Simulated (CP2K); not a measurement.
# SiPH5SO (SMILES OP([SiH3])S): AM1

Aim: the vertical singlet–triplet gap of SiPH5SO at AM1, from 2 runs. 

The calculation is run with CP2K 2026.2.

### 1 The system as given

The species is SiPH5SO (9 atoms), meant as a singlet with charge 0. As SMILES, `OP([SiH3])S`. The shape is that of a GFN2-xTB optimisation. This is one conformer, not always the lowest.

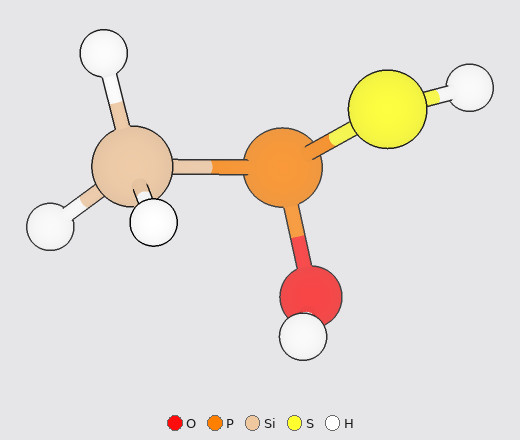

The structure, seen from a chosen angle (oxygen red, phosphorus orange, silicon light orange, sulfur yellow, hydrogen white).

### 2 Energy and gradient at AM1

molecule.xyz reads:

```xyz
9

O     -0.461000     1.037580    -1.537380
P     -0.923630    -0.217050    -0.597040
Si     1.073320    -0.919230     0.220360
S     -1.526280     0.741860     1.194490
H      0.224800     1.615660    -1.187920
H      1.791900     0.198150     0.852720
H      1.830550    -1.380590    -0.945230
H      0.784490    -1.980660     1.175330
H     -2.794160     0.904270     0.824670
```

molecule.inp reads:

```
&GLOBAL
 PROJECT molecule
 RUN_TYPE ENERGY_FORCE
 PRINT_LEVEL MEDIUM
&END

&FORCE_EVAL
 METHOD QS
 &DFT
  &QS
   METHOD AM1
   EPS_DEFAULT 1.0E-10
   &SE
    &COULOMB
     CUTOFF [angstrom] 50
     RC_RANGE [angstrom] 0
    &END
    &EXCHANGE
     CUTOFF [angstrom] 50
     RC_RANGE [angstrom] 0
    &END
   &END
  &END
  ! no periodic images
  &POISSON
   PERIODIC NONE
   POISSON_SOLVER ANALYTIC
  &END
  &SCF
   SCF_GUESS ATOMIC
   EPS_SCF 1.0E-06
   MAX_SCF 30
   &OT
    MINIMIZER DIIS
    PRECONDITIONER FULL_SINGLE_INVERSE
   &END
   &OUTER_SCF
    EPS_SCF 1.0E-06
    MAX_SCF 8
   &END
  &END
  &PRINT
   &MOMENTS
    PERIODIC F
    REFERENCE COM
    MAX_MOMENT 1
   &END
   &MO_CUBES
    NLUMO 3
    NHOMO -1
    WRITE_CUBE F
   &END
   &HIRSHFELD OFF
   &END
  &END
 &END
 ! structure
 &SUBSYS
  &CELL
   ABC 14.6 13.6 12.7
   PERIODIC NONE
  &END
  &TOPOLOGY
   COORD_FILE_NAME molecule.xyz
   COORD_FILE_FORMAT XYZ
   &CENTER_COORDINATES
   &END
  &END
 &END
 &PRINT
  &FORCES ON
  &END
 &END
&END
```

The run is started by

```
$ OMP_NUM_THREADS=1 cp2k.psmp -i molecule.inp -o molecule.out
```

What it wrote:

```text
CP2K| version string:                                       CP2K version 2026.2
[...]
 GLOBAL| Method name                                                        CP2K
[...]
 GLOBAL| Run type                                                   ENERGY_FORCE
[...]
                             - Atoms:                                          9
[...]
                             - Spherical basis functions:                     21
[...]
 Number of electrons:                                                         26
[...]
     1 OT DIIS     0.80E-01    0.0     0.33196010       -25.4236627074 -2.54E+01
[...]
    17 OT DIIS     0.80E-01    0.0     0.00000082       -29.2158466001 -9.65E-11
  *** SCF run converged in    17 steps ***
  Core-core repulsion energy [eV]:                           1473.49480105684415
  Core Hamiltonian energy [eV]:                             -1262.09525934857561
  Two-electron integral energy [eV]:                        -2012.80631647331279
  Electronic energy [eV]:                                   -2268.49841758523189
  Total energy [eV]:                                         -795.00361652838774
  Atomic reference energy [eV]:                               792.98856615733337
  Heat of formation [kcal/mol]:                               -46.46816914704969
[...]
 SE_DIPOLE| Moment [Debye]         -1.41884823       0.03824794       0.05617114
 SE_DIPOLE| Derivative [a.u.]       0.00000000       0.00000000       0.00000000
 *** WARNING in qs_scf_post_se.F:140 :: Printing of MO cube files not ***
 *** implemented for Semi-Empirical method.                           ***
 ENERGY| Total FORCE_EVAL ( QS ) energy [hartree]            -29.215846600086714
 FORCES| Atomic forces [hartree/bohr]
 FORCES|   Atom     x               y               z               |f|
 FORCES|      1 -8.20171737E-03  3.55143120E-03 -1.91185047E-02   2.11044557E-02
 FORCES|      2  4.82097796E-03  1.87980902E-02  7.19117490E-03   2.06959663E-02
 FORCES|      3  4.35628439E-03 -3.93856730E-04  4.17047576E-03   6.04360860E-03
 FORCES|      4 -3.37031765E-04 -6.60073329E-03 -6.05447779E-03   8.96325676E-03
 FORCES|      5 -2.48617956E-03 -1.06973930E-02  1.06790316E-02   1.53185189E-02
 FORCES|      6 -9.60466365E-04 -1.76297292E-03 -5.34467509E-04   2.07755257E-03
 FORCES|      7 -4.46481217E-04 -9.19714366E-04  1.05631486E-03   1.47004118E-03
 FORCES|      8  1.75832080E-03 -2.36225201E-03  1.16638271E-03   3.16739249E-03
 FORCES|      9  1.49629313E-03  3.87400874E-04  1.44407017E-03   2.11525677E-03
 FORCES| Sum    -5.82867088E-16  3.60822483E-16 -6.03683770E-16
 FORCES| Total atomic force                                       9.13433632E-16
[...]
```

Run time: 2.3 s. Hardware: 1 thread of AMD EPYC 7R43 (Zen 3), shared host; peak memory 0.18 GiB.

### 3 The triplet

molecule.xyz is that of step 2.

calc.inp reads:

```
&GLOBAL
  PROJECT calc
  RUN_TYPE ENERGY_FORCE
  PRINT_LEVEL MEDIUM
&END
&FORCE_EVAL
  METHOD Quickstep
  &DFT
    MULTIPLICITY 3
    UNRESTRICTED_KOHN_SHAM T
    # Quickstep
    &QS
      METHOD AM1
      EPS_DEFAULT 1.0E-10
      &SE
        &COULOMB
          CUTOFF [angstrom] 50
          RC_RANGE [angstrom] 0
        &END
        &EXCHANGE
          CUTOFF [angstrom] 50
          RC_RANGE [angstrom] 0
        &END
      &END
    &END
    # isolated system
    &POISSON
      PERIODIC NONE
      POISSON_SOLVER ANALYTIC
    &END
    # self-consistent field
    &SCF
      SCF_GUESS ATOMIC
      EPS_SCF 1.0E-06
      MAX_SCF 100
      ADDED_MOS 8
      &DIAGONALIZATION
        ALGORITHM STANDARD
      &END
      &MIXING
        METHOD DIRECT_P_MIXING
        ALPHA 0.4
      &END
    &END
    &PRINT
      &MOMENTS
        PERIODIC F
        REFERENCE COM
        MAX_MOMENT 1
      &END
      &MO ON
        ENERGIES T
        OCCUPATION_NUMBERS T
        NDIGITS 6
        &EACH
          QS_SCF 0
        &END
        ADD_LAST NUMERIC
      &END
      &HIRSHFELD OFF
      &END
    &END
  &END
  &SUBSYS
    &CELL
      ABC 14.6 13.6 12.7
      PERIODIC NONE
    &END
    &TOPOLOGY
      COORD_FILE_NAME molecule.xyz
      COORD_FILE_FORMAT XYZ
      &CENTER_COORDINATES
      &END
    &END
  &END
  # extra output
  &PRINT
    &FORCES ON
    &END
  &END
&END
```

The run is started by

```
$ OMP_NUM_THREADS=1 cp2k.psmp calc.inp > calc.out
```

What it wrote:

```text
CP2K| version string:                                       CP2K version 2026.2
[...]
 GLOBAL| Method name                                                        CP2K
[...]
 GLOBAL| Run type                                                   ENERGY_FORCE
[...]
 *** WARNING in qs_environment.F:2210 :: More added MOs requested than     ***
 *** available. The full set of unoccupied MOs will be used. Use           ***
 *** 'ADDED_MOS -1' to always use all available MOs and to get rid of this ***
[...]
                             - Atoms:                                          9
[...]
                             - Spherical basis functions:                     21
[...]
 Number of electrons:                                                         14
[...]
     1 P_Mix/Diag. 0.40E+00    0.0     0.49402421       -24.8670873648 -2.49E+01
[...]
    37 DIIS/Diag.  0.14E-06    0.0     0.00000086       -29.1428359960 -9.88E-13
  *** SCF run converged in    37 steps ***
  Core-core repulsion energy [eV]:                           1473.49480105684415
  Core Hamiltonian energy [eV]:                             -1259.94335210854501
  Two-electron integral energy [eV]:                        -2013.13669181094360
  Electronic energy [eV]:                                   -2266.51169801401693
  Total energy [eV]:                                         -793.01689695717255
  Atomic reference energy [eV]:                               792.98856615733337
  Heat of formation [kcal/mol]:                                -0.65332381656985
[...]
 SE_DIPOLE| Moment [Debye]          0.82827948      -0.52864416       1.31496438
 SE_DIPOLE| Derivative [a.u.]       0.00000000       0.00000000       0.00000000
 ENERGY| Total FORCE_EVAL ( QS ) energy [hartree]            -29.142835996051069
 FORCES| Atomic forces [hartree/bohr]
 FORCES|   Atom     x               y               z               |f|
 FORCES|      1 -1.37449356E-02 -2.13407994E-02 -1.12726666E-02   2.77745564E-02
 FORCES|      2 -1.27893002E-02  5.60989016E-02 -3.53254109E-03   5.76466114E-02
 FORCES|      3  3.54701418E-02 -1.53407508E-02  1.12361894E-02   4.02457643E-02
 FORCES|      4 -2.73118354E-03 -9.79580857E-03 -1.50054163E-02   1.81267688E-02
 FORCES|      5 -4.53004882E-03 -6.96214269E-03  1.46270599E-02   1.68209290E-02
 FORCES|      6 -2.48422362E-03 -7.57605017E-04 -9.89126846E-04   2.77915531E-03
 FORCES|      7 -3.39297510E-04 -9.96424868E-04  8.95988349E-04   1.38230982E-03
 FORCES|      8  8.39881351E-05 -1.94357466E-03  7.24687385E-04   2.07598369E-03
 FORCES|      9  1.06485930E-03  1.03820443E-03  3.31582593E-03   3.63407421E-03
 FORCES| Sum    -3.88578059E-16 -3.05311332E-16  1.52655666E-16
 FORCES| Total atomic force                                       5.17215303E-16
[...]
```

Run time: 1.5 s. Hardware: 1 thread of AMD EPYC 7R43 (Zen 3), shared host; peak memory 0.18 GiB.

### 4 What came out

At AM1:

| quantity | value |
| --- | --- |
| singlet: total energy | -29.21585 Eh |
| singlet: dipole moment | 1.42 D |
| singlet: heat of formation at this unrelaxed shape | -46.5 kcal/mol |
| singlet: largest force on an atom | 1.085 eV/Å |
| triplet: total energy | -29.14284 Eh |
| triplet: dipole moment | 1.64 D |
| triplet: HOMO energy (highest over α and β) | -8.43 eV |
| triplet: LUMO energy (lowest over α and β) | -3.63 eV |
| triplet: heat of formation at this unrelaxed shape | -0.7 kcal/mol |
| triplet: largest force on an atom | 2.964 eV/Å |
| vertical energy of the triplet above the singlet | 1.987 eV |

What this shows: At this shape the triplet lies 1.99 eV (46 kcal/mol) above the singlet. The largest force (singlet) is 1.09 eV/Å: the shape isn't a stationary point for this species at this level.
